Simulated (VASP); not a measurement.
**Workfunction calculation of Ru$_{4}$Rh (part 1 of 2)**

System: Ru$_{4}$Rh (interface cell, 5 atoms in the cell).
Method: Kohn-Sham DFT of a periodic cell, PBE, VASP PAW PBE potentials, recommended (VASP 6.6.1).

The run did not end well.

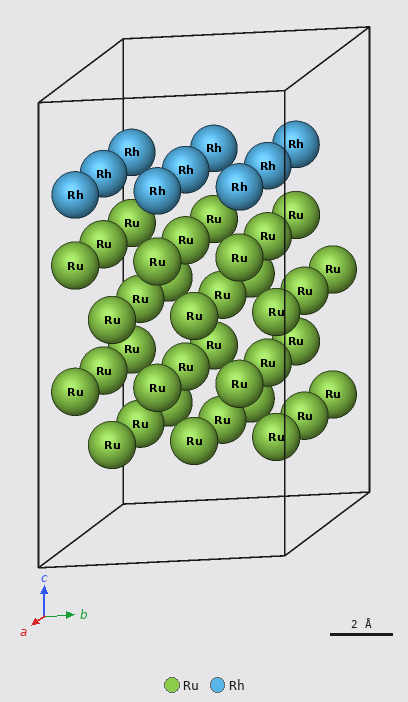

*The structure as given in the input (spheres-only view of the 3 × 3 repeat of the cell, with the vacuum cut short, seen slightly off an axis).*

**What the run reported**

| quantity | value |
| --- | --- |
| outcome | ended with an error |
| hardware | 2 threads of Intel Xeon (Granite Rapids), 120 GiB of memory available, shared host |
| wall time | 86 s (CPU time 2.8 min) |

**Diagnosis**

The run ended with an error. Further notes kept with the run: ELF: KPAR>1 not implemented, sorry. ---->  I REFUSE TO CONTINUE WITH THIS SICK JOB ... BYE!!! <----.

**INCAR**
```
PREC = Accurate
ENCUT = 520
EDIFF = 1E-6
ISMEAR = 1
SIGMA = 0.1
LREAL = F
LASPH = T
NELM = 100
ALGO = Normal
ISIF = 2
LWAVE = F
LCHARG = T
LDIPOL = T
IDIPOL = 3
DIPOL = 0.5 0.5 0.491
GGA = PE
LELF = T
LVHAR = T
LVACPOTAV = T
KPAR = 2
```

**KPOINTS**
```
Automatic mesh
0
Gamma
  14 14 1
```

**POSCAR**
```
Ru4Rh                                   
1.0
    2.7193470000      0.0000000000      0.0000000000
   -1.3596735000      2.3550235400      0.0000000000
    0.0000000000      0.0000000000     21.2445491100
  Ru              Rh            
     4     1
Selective dynamics
Direct
     0.3333330000000032    0.6666669999999968    0.2824253900000002   F   F   F
     0.6666669999999968    0.3333330000000032    0.3804674726480040   T   T   T
     0.3333330000000032    0.6666669999999968    0.4815377427277006   T   T   T
     0.6666669999999968    0.3333330000000032    0.5817860763345961   T   T   T
     0.6666669999999968    0.3333330000000032    0.6943051940782939   T   T   T
```

Launch command:
```bash
cat potpaw_PBE.64/Ru_pv/POTCAR potpaw_PBE.64/Rh_pv/POTCAR > POTCAR
mpirun -np 2 vasp_std > vasp.out
```

**OSZICAR**
```
N       E                     dE             d eps       ncg     rms          rms(c)
DAV:   1     0.807245075969E+03    0.80725E+03   -0.45020E+04  2336   0.168E+03
DAV:   2    -0.186904932355E+02   -0.82594E+03   -0.80862E+03  2194   0.512E+02
DAV:   3    -0.444204288092E+02   -0.25730E+02   -0.24885E+02  2612   0.884E+01
DAV:   4    -0.451750600388E+02   -0.75463E+00   -0.74761E+00  2536   0.129E+01
DAV:   5    -0.452093362344E+02   -0.34276E-01   -0.33974E-01  2886   0.225E+00    0.238E+01
DAV:   6    -0.473479002537E+02   -0.21386E+01   -0.41352E+01  2482   0.353E+01    0.218E+01
DAV:   7    -0.100608248082E+03   -0.53260E+02   -0.46964E+02  3106   0.956E+01    0.519E+01
DAV:   8    -0.478026355628E+02    0.52806E+02   -0.12954E+02  2650   0.365E+01    0.196E+01
DAV:   9    -0.446064183753E+02    0.31962E+01   -0.67083E+01  2622   0.374E+01    0.139E+01
DAV:  10    -0.422676957857E+02    0.23387E+01   -0.20224E+01  2562   0.210E+01    0.465E+00
DAV:  11    -0.423623638836E+02   -0.94668E-01   -0.34789E+00  2582   0.107E+01    0.506E+00
DAV:  12    -0.423780216660E+02   -0.15658E-01   -0.34241E+00  2592   0.941E+00    0.494E+00
DAV:  13    -0.422754383628E+02    0.10258E+00   -0.21615E-01  2606   0.264E+00    0.387E+00
DAV:  14    -0.422182406166E+02    0.57198E-01   -0.11540E-01  2514   0.248E+00    0.298E+00
DAV:  15    -0.421604758888E+02    0.57765E-01   -0.99983E-02  2544   0.201E+00    0.177E+00
DAV:  16    -0.421345905404E+02    0.25885E-01   -0.12736E-01  2560   0.187E+00    0.392E-01
DAV:  17    -0.421345772182E+02    0.13322E-04   -0.19365E-02  2486   0.783E-01    0.351E-01
DAV:  18    -0.421322170248E+02    0.23602E-02   -0.10710E-02  2592   0.503E-01    0.101E-01
DAV:  19    -0.421322922810E+02   -0.75256E-04   -0.26249E-03  2622   0.278E-01    0.174E-01
DAV:  20    -0.421319370886E+02    0.35519E-03   -0.60403E-04  2490   0.155E-01    0.125E-01
DAV:  21    -0.421317162350E+02    0.22085E-03   -0.69614E-04  2472   0.141E-01    0.691E-02
DAV:  22    -0.421316881618E+02    0.28073E-04   -0.29961E-04  2568   0.746E-02    0.328E-02
DAV:  23    -0.421317596770E+02   -0.71515E-04   -0.51119E-05  2370   0.371E-02    0.207E-02
DAV:  24    -0.421318633381E+02   -0.10366E-03   -0.41727E-05  2118   0.305E-02    0.190E-02
DAV:  25    -0.421319124517E+02   -0.49114E-04   -0.99293E-06  2076   0.170E-02    0.128E-02
DAV:  26    -0.421319530808E+02   -0.40629E-04   -0.58378E-06  1790   0.126E-02    0.794E-03
DAV:  27    -0.421319609094E+02   -0.78286E-05   -0.11556E-06  1268   0.490E-03    0.732E-03
DAV:  28    -0.421319665223E+02   -0.56129E-05   -0.15736E-06  1212   0.561E-03    0.404E-03
DAV:  29    -0.421319684257E+02   -0.19034E-05   -0.47788E-07  1104   0.300E-03    0.261E-03
DAV:  30    -0.421319692250E+02   -0.79928E-06   -0.61790E-07  1270   0.326E-03
   1 F= -.42131969E+02 E0= -.42133051E+02  d E =0.324507E-02
```

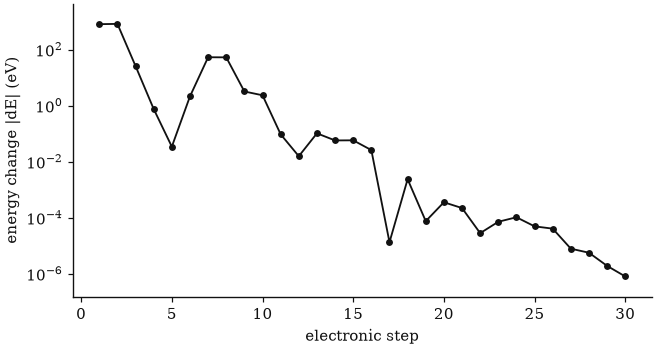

*Convergence of the self-consistent field: energy change |dE| against the electronic step.*

It takes 30 electronic steps. The density is held fixed in the first few steps, and dE rises again when its update begins.

**Parts of OUTCAR**
```
PREC = Accurate
   ENCUT = 520
   EDIFF = 1E-6
   ISMEAR = 1
   LREAL = F
   LASPH = T
   NELM = 100
   ISIF = 2
   GGA = PE

 ion  position               nearest neighbor table
   1  0.333  0.667  0.282-   2 2.61   2 2.61   2 2.61
   2  0.667  0.333  0.380-   1 2.61   1 2.61   1 2.61   3 2.66   3 2.66   3 2.66
   3  0.333  0.667  0.482-   4 2.65   4 2.65   4 2.65   2 2.66   2 2.66   2 2.66
   4  0.667  0.333  0.582-   5 2.39   3 2.65   3 2.65   3 2.65
   5  0.667  0.333  0.694-   4 2.39

  LATTYP: Found a hexagonal cell.
 ALAT       =     2.7193470000
 C/A-ratio  =     7.8123715399

  Lattice vectors:

 A1 = (   2.7193470000,   0.0000000000,   0.0000000000)
 A2 = (  -1.3596735000,   2.3550235400,   0.0000000000)
 A3 = (   0.0000000000,   0.0000000000,  21.2445491100)

Analysis of symmetry for initial positions (statically):
=====================================================================
 Subroutine PRICEL returns:
 Original cell was already a primitive cell.

 Routine SETGRP: Setting up the symmetry group for a
 hexagonal supercell.

 Subroutine GETGRP returns: Found  6 space group operations
 (whereof  6 operations were pure point group operations)
 out of a pool of 24 trial point group operations.

The static configuration has the point symmetry C_3v.

Analysis of symmetry for dynamics (positions and initial velocities):
=====================================================================
 Subroutine PRICEL returns:
 Original cell was already a primitive cell.

 Routine SETGRP: Setting up the symmetry group for a
 hexagonal supercell.

 Subroutine GETGRP returns: Found  6 space group operations
 (whereof  6 operations were pure point group operations)
 out of a pool of 24 trial point group operations.

The dynamic configuration has the point symmetry C_3v.

Analysis of constrained symmetry for selective dynamics:
=====================================================================
 Subroutine PRICEL returns:
 Original cell was already a primitive cell.

 Routine SETGRP: Setting up the symmetry group for a
 hexagonal supercell.

 Subroutine GETGRP returns: Found  6 space group operations
 (whereof  6 operations were pure point group operations)
 out of a pool of 24 trial point group operations.

The constrained configuration has the point symmetry C_3v.

 Subroutine INISYM returns: Found  6 space group operations
 (whereof  6 operations are pure point group operations),
 and found     1 'primitive' translations

----------------------------------------------------------------------------------------

                                     Primitive cell

  volume of cell :     136.0528

  direct lattice vectors                    reciprocal lattice vectors
     2.719347000  0.000000000  0.000000000     0.367735342  0.212312103  0.000000000
    -1.359673500  2.355023540  0.000000000     0.000000000  0.424624206  0.000000000
     0.000000000  0.000000000 21.244549110     0.000000000  0.000000000  0.047070898

  length of vectors
     2.719347000  2.719346962 21.244549110     0.424624200  0.424624206  0.047070898

  position of ions in fractional coordinates (direct lattice)
     0.333333000  0.666667000  0.282425390
     0.666667000  0.333333000  0.380467473
     0.333333000  0.666667000  0.481537743
     0.666667000  0.333333000  0.581786076
     0.666667000  0.333333000  0.694305194

  ion indices of the primitive-cell ions
   primitive index   ion index
                 1           1
                 2           2
                 3           3
                 4           4
                 5           5

----------------------------------------------------------------------------------------

 KPOINTS: Automatic mesh

Automatic generation of k-mesh.
 Grid dimensions read from file:
 generate k-points for:   14   14    1

 Generating k-lattice:

  Cartesian coordinates                     Fractional coordinates (reciprocal lattice)
     0.026266810  0.015165150  0.000000000     0.071428571  0.000000000  0.000000000
     0.000000000  0.030330300  0.000000000     0.000000000  0.071428571  0.000000000
     0.000000000  0.000000000  0.047070898     0.000000000  0.000000000  1.000000000

  Length of vectors
     0.030330300  0.030330300  0.047070898

  Shift w.r.t. Gamma in fractional coordinates (k-lattice)
     0.000000000  0.000000000  0.000000000

 Subroutine IBZKPT returns following result:
 ===========================================

 Found     24 irreducible k-points:

 Following reciprocal coordinates:
            Coordinates               Weight
  0.000000  0.000000  0.000000      1.000000
  0.071429  0.000000  0.000000      6.000000
  0.142857 -0.000000  0.000000      6.000000
  0.214286  0.000000  0.000000      6.000000
  0.285714  0.000000  0.000000      6.000000
  0.357143 -0.000000  0.000000      6.000000
  0.428571  0.000000  0.000000      6.000000
  0.500000  0.000000  0.000000      3.000000
  0.071429  0.071429  0.000000      6.000000
  0.142857  0.071429  0.000000     12.000000
  0.214286  0.071429  0.000000     12.000000
  0.285714  0.071429  0.000000     12.000000
  0.357143  0.071429  0.000000     12.000000
  0.428571  0.071429  0.000000     12.000000
  0.142857  0.142857  0.000000      6.000000
  0.214286  0.142857  0.000000     12.000000
  0.285714  0.142857  0.000000     12.000000
  0.357143  0.142857  0.000000     12.000000
  0.428571  0.142857  0.000000      6.000000
  0.214286  0.214286  0.000000      6.000000
  0.285714  0.214286  0.000000     12.000000
  0.357143  0.214286  0.000000     12.000000
  0.285714  0.285714  0.000000      6.000000
  0.357143  0.285714  0.000000      6.000000
   k-points           NKPTS =     24   k-points in BZ     NKDIM =     24   number of bands    NBANDS=     42
   number of dos      NEDOS =    301   number of ions     NIONS =      5
   total plane-waves  NPLWV =  64000
   dimension x,y,z NGX =    20 NGY =   20 NGZ =  160
   dimension x,y,z NGXF=    40 NGYF=   40 NGZF=  320
   ions per type =               4   1
   NGX,Y,Z   is equivalent  to a cutoff of  12.23, 12.23, 12.52 a.u.
   NGXF,Y,Z  is equivalent  to a cutoff of  24.45, 24.45, 25.04 a.u.
 SYSTEM =  unknown system
   PREC   = accura    normal or accurate (medium, high low for compatibility)
   ISTART =      0    job   : 0-new  1-cont  2-samecut
   ICHARG =      2    charge: 1-file 2-atom 10-const
   ISPIN  =      1    spin polarized calculation?
   LNONCOLLINEAR =      F non collinear calculations
   LSORBIT =      F    spin-orbit coupling
   LASPH  =      T    aspherical Exc in radial PAW
   ENCUT  =  520.0 eV  38.22 Ry    6.18 a.u.   5.06  5.06 39.50*2*pi/ulx,y,z
   NELM   =    100;   NELMIN=  2; NELMDL= -5     # of ELM steps
   EDIFF  = 0.1E-05   stopping-criterion for ELM
   LREAL  =      F    real-space projection
   EDIFFG = 0.1E-04   stopping-criterion for IOM
   NSW    =      0    number of steps for IOM
   IBRION =     -1    ionic relax: 0-MD 1-quasi-New 2-CG
   NFREE  =      0    steps in history (QN), initial steepest desc. (CG)
   ISIF   =      2    stress and relaxation
   ISYM   =      2    0-nonsym 1-usesym 2-fastsym
   POTIM  = 0.5000    time-step for ionic-motion
   TEBEG  =    0.0;   TEEND  =   0.0 temperature during run
   PSTRESS=    0.0 pullay stress
   NELECT =      71.0000    total number of electrons
   NUPDOWN=      -1.0000    fix difference up-down
   EMIN   =  10.00;   EMAX   =-10.00  energy-range for DOS
   EFERMI =   0.00;   METHOD = LEGACY
   ISMEAR =     1;   SIGMA  =   0.10  broadening in eV -4-tet -1-fermi 0-gaus
   EFERMI_NEDOS =   21; number of points for ismear=-14 and -15
   IALGO  =     38    algorithm
   IMIX   =      4    mixing-type and parameters
     AMIX     =   0.40;   BMIX     =  1.00
     AMIX_MAG =   1.60;   BMIX_MAG =  1.00
  volume/ion in A,a.u.               =      27.21       183.63
  Fermi-wavevector in a.u.,A,eV,Ry     =   1.318030  2.490715 23.636067  1.737202
  Thomas-Fermi vector in A             =   2.448028
   LORBIT       =      0    0 simple, 1 ext, 2 COOP (PROOUT), +10 PAW based schemes
   GGA     = PE    functional components
   LHFCALC =     F    Hartree Fock is set to
   AEXX    =    0.0000 exact exchange contribution
   IVDW    =     0    specifies the selected vdW correction
   LEPSILON=     F    determine dielectric tensor
```
